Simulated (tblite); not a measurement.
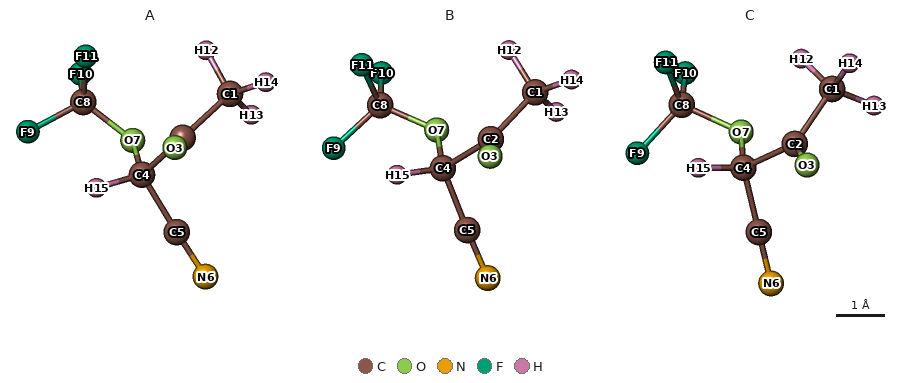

3 geometries from one relaxation of C5H4F3NO2, in shuffled order. A ball-and-stick model, seen at a tilt.

Method: GFN2-xTB geometry optimisation, gas phase (tblite 0.8.0). 

Put them in the order of the run, from the start to the converged end.

Answer. C, B, A. They are steps 0, 53, 124, at +17.6 kcal/mol, +0.44 kcal/mol relative to the last. The atom that moves furthest after the best rigid fit is O3 (0.79 Å). Largest moves by element: O 0.79 Å, N 0.75 Å, H 0.61 Å, F 0.59 Å, C 0.38 Å. Some distances before and after: C2–C4 1.484 → 1.561 Å, O7–C8 1.397 → 1.322 Å, C8–F10 1.382 → 1.322 Å, C8–F9 1.392 → 1.341 Å. Among the angles between lasting bonds that change: C1–C2–O3 118.6° → 126.3°, F9–C8–F11 110.9° → 105.3°, O7–C8–F9 108.2° → 113.6°. Groups turn about C1–C2 by about 45°, C4–O7 by about 35°, C2–C4 by about 25°. The energy falls by 17.6 kcal/mol in 124 geometry steps.
